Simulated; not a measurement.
Consider Ni(111).

The structure is that after relaxation.

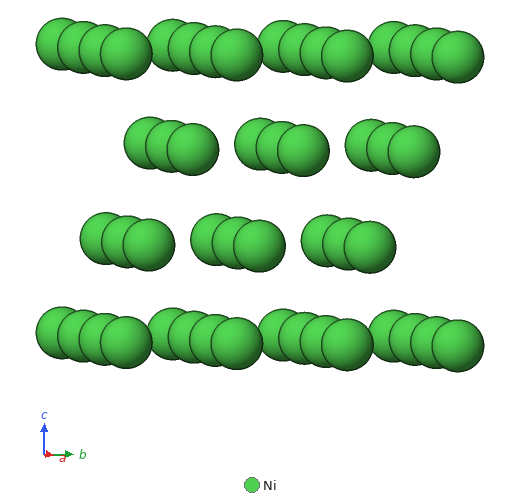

The structure (nickel green). 3×3×1 cells are drawn. Some periodic images of atoms are drawn too.

The cell holds 4 atoms: 4 Ni. Its edges and angles: a = 2.489 Å, b = 2.489 Å, c = 24.097 Å, α = 90.0°, β = 90.0°, γ = 60.0°. Vacuum lies along c.

```xyz
4
Lattice="2.4890 0.0000 0.0000 1.2445 2.1556 0.0000 0.0000 0.0000 24.0968" Properties=species:S:1:pos:R:3
Ni    0.0000    0.0000    9.0000
Ni    1.2445    0.7185   11.0323
Ni    2.4890    1.4370   13.0912
Ni    0.0000    0.0000   15.1302
```

Method: plane-wave DFT, RPBE, built-in PAW. Run with cutoff 420 eV, 14×14×1 k-mesh, smearing width 0.1 eV, collinear spin, metal Ni, face 111, adsorbate Sr, site fcc, 4 layers, coverage 0, PAW set soft 2, starting moments 0.7 0.7 0.7 0.7 μB. The run is spin-polarised. Values taken over the cell's volume include its vacuum.

Running mean over 2.032 Å of the planar mean; the ramp of the sawtooth is left out.

Question: What does the calculation give for the electron's electrostatic potential energy less the Fermi level against z?

In the vacuum the potential turns flat, and its height over the Fermi level, 4.91 eV, is the work function of the face beside that plateau.

Electron's electrostatic potential energy less the Fermi level against z:

```
z (Å)  electron's electrostatic potential energy less the Fermi level (eV)
    4                                                                 4.91
    6                                                                 4.85
    8                                                                -3.32
   10                                                                -10.4
   12                                                                -10.2
   14                                                                -10.3
   16                                                                -4.90
   18                                                                 4.83
   20                                                                 4.91
```

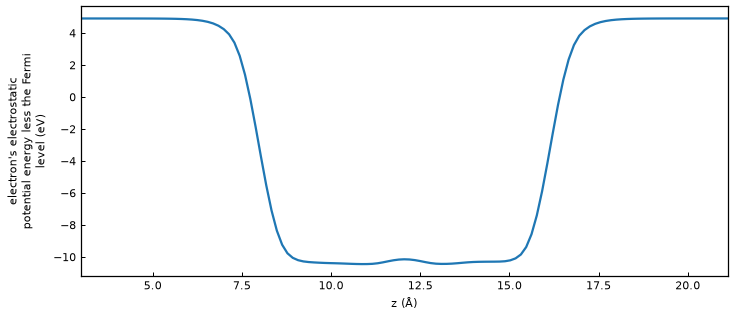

Electron's electrostatic potential energy less the Fermi level, plotted against z.

Wall times in the study that this comes from, which may hold more runs than are used here, all on 8 threads of Intel Xeon 6975P-C (Granite Rapids), shared host:

| run | level | formula | atoms | k-mesh | cutoff | wall time |
| --- | --- | --- | --- | --- | --- | --- |
| relaxation of atoms | RPBE, spin-polarised | Ni | 4 | 14×14×1 | 420 eV | 12 s |
| relaxation of atoms and DOS | RPBE, spin-polarised | SrNi16 | 17 | 7×7×1 | 420 eV | 3.3 min |
| SCF | PBEsol, spin-polarised | SrNi16 | 17 | 7×7×1 | 420 eV | 41 s |
| SCF | RPBE, spin-polarised | SrNi16 | 17 | 7×7×1 | 420 eV | 47 s |
| SCF | PBE, spin-polarised | SrNi16 | 17 | 7×7×1 | 1400 eV | 4.7 min |
| relaxation of atoms and DOS (altered settings) | RPBE, spin-polarised | SrNi16 | 17 | 7×7×1 | 420 eV | 2.9 min |
| relaxation of atoms (altered settings) | RPBE+D3(BJ), spin-polarised | Ni | 4 | 14×14×1 | 420 eV | 51 s |

[Logs are printed without paths, hosts, clocks, repeated set-up lines and the standing remarks that a program may print on its own settings, such as how far it seeks lower states.]

[Hosts, paths, dates, database ids (printed as entryN), source tags and the programs' standing remarks are cut or masked in the printed files.]

[Maps of the electrostatic potential energy from the program leave out the sawtooth potential of an applied field or a dipole correction, so their vacuum need not be flat; planar profiles and work functions include it.]
